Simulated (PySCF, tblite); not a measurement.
# C₅H₇NO₂: Lewis adducts, NMR shifts, part 3 of 4

tblite 0.8.0 and PySCF 2.14.0. Atoms count from 0. The steps go on from the part before.

## (14) Harmonic vibrations with GFN2-xTB

The job: settings as JSON, then the geometry in Å.

```
{"job": {"kind": "ir", "xc": "GFN2-xTB", "basis": "xTB"}, "charge": -1, "multiplicity": 1}
C     -2.350262     0.642553     0.008827
C     -1.212039     0.148797     0.891595
O     -0.001940     0.199086     0.177513
C      0.946385    -0.761346     0.613193
O      0.577292    -1.903413     0.889984
C      2.155193    -0.621113    -0.405577
C      2.461800     0.723898    -0.746077
N      2.729221     1.801846    -1.040922
H     -3.286324     0.629816     0.564707
H     -2.143514     1.657187    -0.323999
H     -2.444415     0.004645    -0.866805
H     -1.131224     0.774871     1.794237
H     -1.381523    -0.891613     1.204412
H      3.012082    -1.101751     0.068748
H      1.859039    -1.177343    -1.297412
F      1.548882    -0.054534     1.864348
```

Standard output:

```text
mode    cm-1     km/mol
  1      35.2      1.64
  2      50.3      2.43
  3      85.8      9.79
  4     101.1      4.89
  5     182.1      7.39
  6     230.3      6.48
  7     295.2      8.47
  8     323.9      2.89
  9     350.7      2.89
 10     384.1     10.84
 11     403.0    112.67
 12     437.5      9.03
 13     527.0     23.00
 14     591.2    134.07
 15     642.7     32.59
 16     797.7     43.41
 17     838.3     15.39
 18     900.3    145.25
 19     935.0    152.00
 20     958.2    340.58
 21    1033.2     12.08
 22    1092.4     28.99
 23    1095.8     22.76
 24    1139.8     81.18
 25    1158.0      8.15
 26    1213.0     53.11
 27    1247.4      4.98
 28    1337.8      3.03
 29    1386.6      0.95
 30    1404.2      2.93
 31    1483.5      2.16
 32    1485.5      1.12
 33    1505.1      1.81
 34    1558.8    706.63
 35    2374.5    418.61
 36    2844.0     73.62
 37    2884.9     44.97
 38    2962.0     33.44
 39    2980.2     19.86
 40    3009.9     74.53
 41    3029.2     46.16
 42    3035.1     32.78
ZPE 301.043  H(298)-E 330.338  G(298)-E 208.886 kJ/mol  S 407.35 J/(mol K)
```

The strongest bands and the atoms that carry them (share of the mass-weighted mode):

| cm⁻¹ | km/mol | atoms |
| --- | --- | --- |
| 403 | 112.7 | F15 67 %, O4 12 % |
| 591 | 134.1 | C3 38 %, O4 20 %, H14 11 %, C5 11 % |
| 900 | 145.2 | C3 31 %, C5 26 %, H14 14 % |
| 935 | 152.0 | C3 25 %, C5 18 %, H8 15 % |
| 958 | 340.6 | C3 34 %, O2 23 %, H8 15 % |
| 1140 | 81.2 | C1 38 %, O2 23 %, H8 12 % |
| 1559 | 706.6 | C3 60 %, O4 38 % |
| 2374 | 418.6 | C6 61 %, N7 38 % |

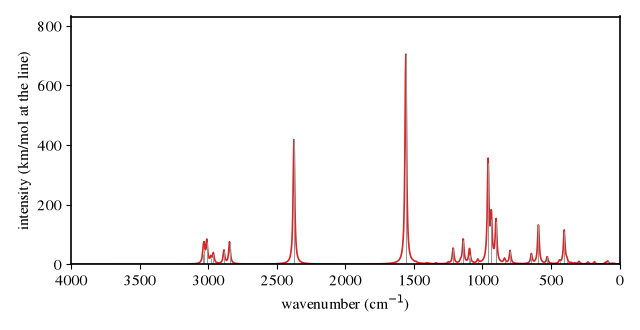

The infrared spectrum from these modes, unscaled. Lines are broadened to a width of 14 cm⁻¹ (Lorentzian).

## (15) Optimising the geometry at PBE0-D3(BJ)/ma-def2-SVP

This step treats C₅H₇FNO₂−, `CCO[C@]([O-])(F)CC#N`.

Settings changed since step 14:

```diff
@@ -1,2 +1,2 @@
-{"job": {"kind": "ir", "xc": "GFN2-xTB", "basis": "xTB"}, "charge": -1, "multiplicity": 1}
+{"job": {"xc": "PBE0", "basis": "ma-def2-SVP", "d3": "d3bj", "grid": 1, "kind": "geom"}, "charge": -1, "multiplicity": 1}
 C     -2.350262     0.642553     0.008827
```

Standard output:

```text
step   0  E = -498.94674632  max force = 0.026578
step   1  E = -498.94986153  max force = 0.005167
step   2  E = -498.94999947  max force = 0.002270
step   3  E = -498.95007795  max force = 0.001799
step   4  E = -498.95010150  max force = 0.000386
step   5  E = -498.95011629  max force = 0.000844
step   6  E = -498.95012542  max force = 0.000441
optimisation converged
```

Wall time 1.7 min (1 thread of Arm Neoverse V2, shared host); peak memory 0.82 GiB.

Relaxation path:

| step | energy from step 0 (eV) | largest force component (eV/Å) |
| --- | --- | --- |
| 0 | 0.0000 | 1.3667 |
| 1 | -0.0848 | 0.2657 |
| 2 | -0.0885 | 0.1167 |
| 3 | -0.0907 | 0.0925 |
| 4 | -0.0913 | 0.0198 |
| 5 | -0.0917 | 0.0434 |
| 6 | -0.0919 | 0.0227 |

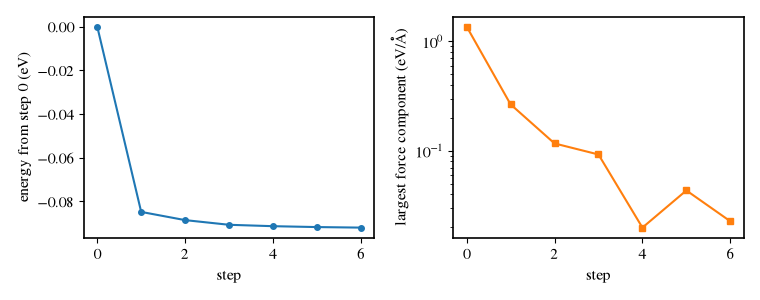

Energy and largest force along the relaxation.

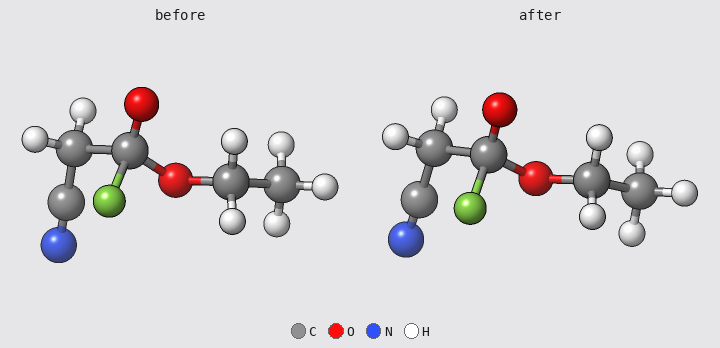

The geometry before (left) and after (right).

Distances of close pairs at the start and the end, largest changes first:

| bond | before (Å) | after (Å) | change (Å) |
| --- | --- | --- | --- |
| C3–F15 | 1.558 | 1.511 | -0.047 |
| C5–C6 | 1.421 | 1.452 | +0.031 |
| C3–C5 | 1.587 | 1.559 | -0.028 |
| C0–H10 | 1.087 | 1.102 | +0.014 |
| C0–H8 | 1.089 | 1.103 | +0.014 |
| C3–O4 | 1.232 | 1.246 | +0.014 |
| C0–H9 | 1.088 | 1.102 | +0.014 |
| O2–C3 | 1.418 | 1.432 | +0.013 |

The final coordinates are the input of the step that follows.

| at the end point | value |
| --- | --- |
| point group (found at 0.08 Å tolerance) | C1 |
| rotational constants (GHz, main isotopes) | 2.223, 1.159, 0.916 |

## (16) Single point (C₅H₇FNO₂−): wB97X-D3(BJ)/ma-def2-SVP

Geometry: PBE0-D3(BJ)/ma-def2-SVP.

The job: settings as JSON, then the geometry in Å.

```
{"job": {"kind": "sp", "xc": "wB97X", "basis": "ma-def2-SVP", "d3": "d3bj", "grid": 2}, "charge": -1, "multiplicity": 1}
C     -2.321089     0.767589    -0.022157
C     -1.267649     0.101377     0.836638
O     -0.046762     0.136206     0.158476
C      0.951791    -0.734078     0.701964
O      0.600960    -1.870705     1.071928
C      2.121034    -0.686432    -0.328456
C      2.572011     0.620717    -0.772855
N      2.959502     1.644406    -1.157511
H     -3.298326     0.768998     0.489046
H     -2.046512     1.810196    -0.248087
H     -2.431978     0.233963    -0.979670
H     -1.179177     0.622878     1.811094
H     -1.537491    -0.947416     1.056734
H      2.963398    -1.216561     0.138420
H      1.793724    -1.263307    -1.206884
F      1.510160     0.091995     1.837380
```

Standard output:

```text
coarse grid: 14096 points
cycle   1  E = -499.2678183123  dE =  1.276e+00  |g| = 1.178e+00  |ddm| = 4.847e+00
cycle   2  E = -499.1602193955  dE =  1.076e-01  |g| = 1.478e+00  |ddm| = 3.265e+00
cycle   3  E = -499.5487587808  dE = -3.885e-01  |g| = 1.494e-01  |ddm| = 1.820e+00
cycle   4  E = -499.5522064274  dE = -3.448e-03  |g| = 7.861e-02  |ddm| = 2.379e-01
cycle   5  E = -499.5534474226  dE = -1.241e-03  |g| = 1.140e-02  |ddm| = 9.424e-02
cycle   6  E = -499.5534768000  dE = -2.938e-05  |g| = 6.541e-03  |ddm| = 3.024e-02
cycle   7  E = -499.5534854720  dE = -8.672e-06  |g| = 1.593e-03  |ddm| = 1.102e-02
final grid: 138656 points
cycle   8  E = -499.6337405047  dE = -2.813e-05  |g| = 8.917e-03  |ddm| = 5.207e-02
cycle   9  E = -499.6337350770  dE =  5.428e-06  |g| = 1.077e-02  |ddm| = 1.749e-02
cycle  10  E = -499.6337545157  dE = -1.944e-05  |g| = 4.908e-04  |ddm| = 9.928e-03
cycle  11  E = -499.6337545520  dE = -3.629e-08  |g| = 2.933e-04  |ddm| = 8.124e-04
cycle  12  E = -499.6337545694  dE = -1.745e-08  |g| = 5.845e-05  |ddm| = 4.649e-04
cycle  13  E = -499.6337545702  dE = -7.883e-10  |g| = 2.031e-05  |ddm| = 1.161e-04
converged SCF energy = -499.6337545702
```

It took 13 s on 1 thread of Arm Neoverse V2, shared host; peak memory 0.96 GiB.

## (17) Single point (C₅H₇FNO₂−): wB97X-D3(BJ)/ma-def2-SVP in acetonitrile

Geometry: PBE0-D3(BJ)/ma-def2-SVP.

Settings changed since step 16:

```diff
@@ -1,2 +1,2 @@
-{"job": {"kind": "sp", "xc": "wB97X", "basis": "ma-def2-SVP", "d3": "d3bj", "grid": 2}, "charge": -1, "multiplicity": 1}
+{"job": {"kind": "sp", "xc": "wB97X", "basis": "ma-def2-SVP", "d3": "d3bj", "grid": 2, "solvent": "acetonitrile"}, "charge": -1, "multiplicity": 1}
 C     -2.321089     0.767589    -0.022157
```

Standard output:

```text
final grid: 138656 points
cycle   1  E = -499.7275821449  dE = -3.548e-03  |g| = 3.546e-02  |ddm| = 7.585e-01
cycle   2  E = -499.7278585751  dE = -2.764e-04  |g| = 3.040e-02  |ddm| = 2.005e-01
cycle   3  E = -499.7280431750  dE = -1.846e-04  |g| = 8.612e-03  |ddm| = 4.437e-02
cycle   4  E = -499.7280673536  dE = -2.418e-05  |g| = 3.791e-03  |ddm| = 3.908e-02
cycle   5  E = -499.7280719715  dE = -4.618e-06  |g| = 9.482e-04  |ddm| = 1.533e-02
cycle   6  E = -499.7280721984  dE = -2.269e-07  |g| = 2.938e-04  |ddm| = 2.493e-03
cycle   7  E = -499.7280722252  dE = -2.680e-08  |g| = 8.048e-05  |ddm| = 9.905e-04
cycle   8  E = -499.7280722283  dE = -3.096e-09  |g| = 4.049e-05  |ddm| = 5.133e-04
converged SCF energy = -499.7280722283
```

Wall time 13 s (1 thread of Arm Neoverse V2, shared host); peak memory 1.1 GiB.

## (18) Single point (F−): wB97X-D3(BJ)/ma-def2-SVP in acetonitrile

Geometry: atom.

The job: settings as JSON, then the geometry in Å.

```
{"job": {"kind": "sp", "xc": "wB97X", "basis": "ma-def2-SVP", "d3": "d3bj", "grid": 2, "solvent": "acetonitrile"}, "charge": -1, "multiplicity": 1}
F      0.000000     0.000000     0.000000
```

Standard output:

```text
final grid: 11608 points
cycle   1  E = -99.9240583408  dE = -2.208e-04  |g| = 1.975e-02  |ddm| = 4.760e-02
cycle   2  E = -99.9240387763  dE =  1.956e-05  |g| = 2.153e-02  |ddm| = 1.798e-02
cycle   3  E = -99.9241123687  dE = -7.359e-05  |g| = 1.684e-03  |ddm| = 1.100e-02
cycle   4  E = -99.9241127694  dE = -4.007e-07  |g| = 1.939e-05  |ddm| = 8.770e-04
cycle   5  E = -99.9241127696  dE = -1.648e-10  |g| = 1.422e-07  |ddm| = 3.304e-05
converged SCF energy = -99.9241127696
```

Wall time 0.07 s (1 thread of Arm Neoverse V2, shared host).

## (19) Lewis adducts: wB97X-D3(BJ)/ma-def2-SVP

This step combines the energies above: geometries from PBE0-D3(BJ)/ma-def2-SVP, zero-point and thermal terms from GFN2-xTB.

The job: settings as JSON, then the geometry in Å.

```
{"job": {"kind": "la", "atoms": [3], "partners": ["H-", "F-"], "geom": {"xc": "PBE0", "basis": "ma-def2-SVP", "d3": "d3bj", "grid": 1}, "level": {"xc": "wB97X", "basis": "ma-def2-SVP", "d3": "d3bj", "solvents": ["acetonitrile"]}}, "charge": 0, "multiplicity": 1}
C     -2.267556     0.865869     0.145407
C     -1.324953    -0.137200     0.755377
O     -0.049756     0.005045     0.114848
C      0.919930    -0.800091     0.513646
O      0.819560    -1.637860     1.369835
C      2.210682    -0.590669    -0.262355
C      2.305475     0.634574    -1.040141
N      2.417111     1.605230    -1.658401
H     -3.256578     0.779604     0.618772
H     -1.902327     1.892339     0.292805
H     -2.385578     0.693322    -0.934077
H     -1.191201     0.020658     1.837110
H     -1.671153    -1.173573     0.616250
H      3.042453    -0.644549     0.455806
H      2.326714    -1.457654    -0.934153
```

Output (the driver's rows laid out field by field):

```text
Lewis adducts, wB97X-D3(BJ)/ma-def2-SVP // PBE0-D3(BJ)/ma-def2-SVP

row 1
  formula                 C5H8NO2
  charge                  -1
  multiplicity            1
  smiles                  CCO[C@@H]([O-])CC#N
  kept                    yes
  pieces                  1
  point_group             C1
  partner                 H-
  start_atom              3
  bound_to                3 C 1.139
  nearest                 3 C 1.139
  parent_bonds_kept       yes
  electronic              224.44
  enthalpy                209.64
  free_energy             177.39
  solution                acetonitrile 90.0
  partner_charge          0.005

row 2
  formula                 C5H7FNO2
  charge                  -1
  multiplicity            1
  smiles                  CCO[C@]([O-])(F)CC#N
  kept                    yes
  pieces                  1
  point_group             C1
  partner                 F-
  start_atom              3
  bound_to                3 C 1.511
  nearest                 3 C 1.511
  parent_bonds_kept       yes
  electronic              140.5
  enthalpy                142.09
  free_energy             103.22
  solution                acetonitrile -20.49
  partner_charge          -0.49
```

It took 6.5 min on 1 thread of Arm Neoverse V2, shared host.

Some single points behind these values are not shown above.

Energy given off on binding (kJ/mol, gas phase, 298 K for the thermal columns):

```csv
partner,nearest atom,electronic,enthalpy,free energy
H-,"C3, 1.14 Å",224.4,209.6,177.4
F-,"C3, 1.51 Å",140.5,142.1,103.2
```

Enthalpies in a continuum (kJ/mol, same sign): acetonitrile: H- 90.0, F- -20.5.

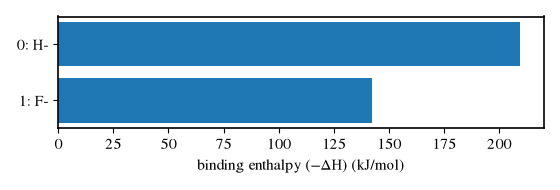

Energy given off on binding, as enthalpies.

## (20) NMR shifts: GIAO PBE0/pcSseg-1

Settings changed since step 19:

```diff
@@ -1,2 +1,2 @@
-{"job": {"kind": "la", "atoms": [3], "partners": ["H-", "F-"], "geom": {"xc": "PBE0", "basis": "ma-def2-SVP", "d3": "d3bj", "grid": 1}, "level": {"xc": "wB97X", "basis": "ma-def2-SVP", "d3": "d3bj", "solvents": ["acetonitrile"]}}, "charge": 0, "multiplicity": 1}
+{"job": {"kind": "nmr", "xc": "PBE0", "basis": "pcSseg-1", "pop": false}, "charge": 0, "multiplicity": 1}
 C     -2.267556     0.865869     0.145407
```

With the program's defaults for keys left out, this is: GIAO PBE0/pcSseg-1 NMR shielding, non-relativistic, gas phase.

Standard output:

```text
coarse grid: 13008 points
cycle   1  E = -399.1874538202  dE =  1.218e+00  |g| = 9.717e-01  |ddm| = 3.477e+00
cycle   2  E = -398.6229029220  dE =  5.646e-01  |g| = 1.965e+00  |ddm| = 2.181e+00
cycle   3  E = -399.3565787353  dE = -7.337e-01  |g| = 3.040e-01  |ddm| = 1.640e+00
cycle   4  E = -399.3727740010  dE = -1.620e-02  |g| = 1.059e-01  |ddm| = 2.445e-01
cycle   5  E = -399.3746908286  dE = -1.917e-03  |g| = 2.834e-02  |ddm| = 7.401e-02
cycle   6  E = -399.3748371125  dE = -1.463e-04  |g| = 1.183e-02  |ddm| = 2.397e-02
cycle   7  E = -399.3748620741  dE = -2.496e-05  |g| = 4.070e-03  |ddm| = 8.893e-03
cycle   8  E = -399.3748652989  dE = -3.225e-06  |g| = 6.544e-04  |ddm| = 2.809e-03
final grid: 127056 points
cycle   9  E = -399.4431298573  dE = -1.959e-05  |g| = 1.271e-02  |ddm| = 2.353e-02
cycle  10  E = -399.4430928608  dE =  3.700e-05  |g| = 1.926e-02  |ddm| = 1.942e-02
cycle  11  E = -399.4431590430  dE = -6.618e-05  |g| = 2.414e-03  |ddm| = 1.232e-02
cycle  12  E = -399.4431600876  dE = -1.045e-06  |g| = 4.747e-04  |ddm| = 1.629e-03
cycle  13  E = -399.4431601256  dE = -3.804e-08  |g| = 1.708e-04  |ddm| = 3.908e-04
cycle  14  E = -399.4431601304  dE = -4.767e-09  |g| = 8.903e-05  |ddm| = 1.538e-04
cycle  15  E = -399.4431601319  dE = -1.526e-09  |g| = 2.381e-05  |ddm| = 6.960e-05
cycle  16  E = -399.4431601320  dE = -1.176e-10  |g| = 4.311e-06  |ddm| = 1.751e-05
converged SCF energy = -399.4431601320

GIAO shielding tensors (ppm)
atom      isotropic    diamagn.    paramagn.     s11        s22        s33       span
  0 C      169.636     247.307     -77.671    156.883    168.932    183.093     26.210
  1 C      120.450     245.955    -125.505     97.215    103.003    161.133     63.917
  2 O      105.725     405.858    -300.133    -70.519    182.450    205.243    275.762
  3 C       16.801     250.533    -233.732    -82.816     61.610     71.607    154.423
  4 O     -107.345     402.495    -509.840   -380.976   -239.332    298.274    679.250
  5 C      160.122     250.980     -90.858    137.382    158.573    184.412     47.030
  6 C       66.486     259.641    -193.156    -47.945    -44.152    291.554    339.498
  7 N      -47.200     339.729    -386.929   -221.467   -213.761    293.627    515.095
  8 H       30.101      27.303       2.798     25.943     27.336     37.024     11.081
  9 H       29.648      30.186      -0.537     25.814     27.874     35.256      9.442
 10 H       29.716      30.294      -0.578     25.905     27.856     35.386      9.482
 11 H       27.266      31.134      -3.869     22.733     27.523     31.541      8.809
 12 H       27.305      31.304      -3.999     22.749     27.566     31.601      8.852
 13 H       28.266      25.824       2.442     23.585     28.093     33.120      9.535
 14 H       28.152      26.662       1.490     24.235     27.549     32.673      8.437
```

Run time: 16 s. Hardware: 1 thread of Arm Neoverse V2, shared host; peak memory 0.99 GiB.

No reference compound was run at this level, so shieldings alone are listed. Atoms listed in one row are averaged.

```
      atoms                             environment  σ (ppm)
         C3                   ester carbonyl carbon     16.8
         C6                          nitrile carbon     66.5
         C1                     sp3 CH2 bonded to O    120.5
         C5                 sp3 CH2 α to a carbonyl    160.1
         C0                           methyl carbon    169.6
   H11, H12      hydrogen on an sp3 CH2 bonded to O    27.29
   H13, H14  hydrogen on an sp3 CH2 α to a carbonyl    28.21
H8, H9, H10             hydrogen on a methyl carbon    29.82
         O4                   ester carbonyl oxygen   -107.3
         O2                     ester alkoxy oxygen    105.7
         N7                        nitrile nitrogen    -47.2
```

(Continued in part 4 of 4.)
